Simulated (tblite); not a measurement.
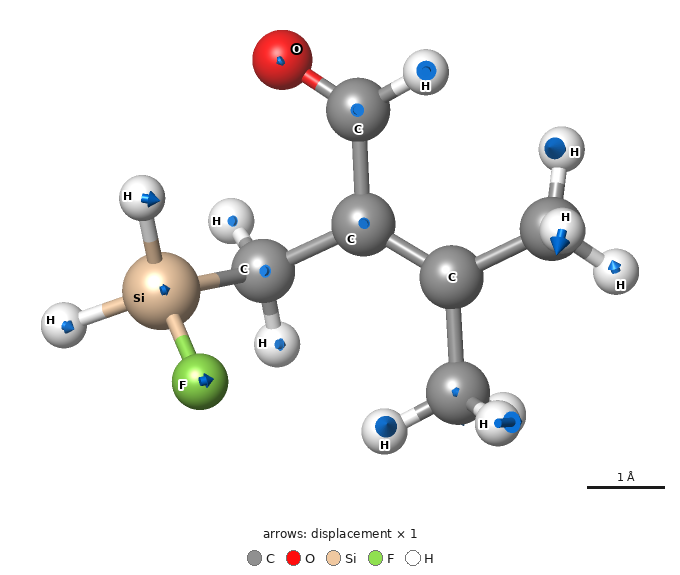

This is a relaxation of C6H11FOSi. The starting structure is drawn; blue arrows show the displacements, at their true length. The two geometries are superimposed by the best rigid fit.

A ball-and-stick model, seen face on.

These are results of tblite 0.8.0, GFN2-xTB geometry optimisation, gas phase, not measurements. 

Atoms of which element are displaced furthest, and by how much?

Answer. Hydrogen: up to 0.77 Å, against 0.19 Å for fluorine.

What did the optimiser do to the structure, and how much energy did it gain?

Answer. The largest move after the best rigid fit is that of an H atom, 0.77 Å. Largest moves by element: H 0.77 Å, F 0.19 Å, C 0.19 Å, Si 0.13 Å, O 0.09 Å. Near-neighbour distances that change, for instance: C–C 1.502 → 1.457 Å, H–Si 1.489 → 1.456 Å, C–Si 1.873 → 1.904 Å, C–C 1.525 → 1.502 Å. Bond angles that change, for instance: H–Si–H 109.8° → 115.9°, F–Si–H 108.6° → 103.8°, C–C–Si 115.5° → 111.3°. Among other motions, groups turn about C–C by about 45°. After 152 geometry steps the energy has fallen by 18.1 kJ/mol.

Timing: the GFN2-xTB geometry optimisation behind this (20 atoms in its input) needed 1.2 s of wall time on one thread of Arm Neoverse V1, with a peak memory of 0.18 GiB. The host was shared with other jobs, which can slow a run.
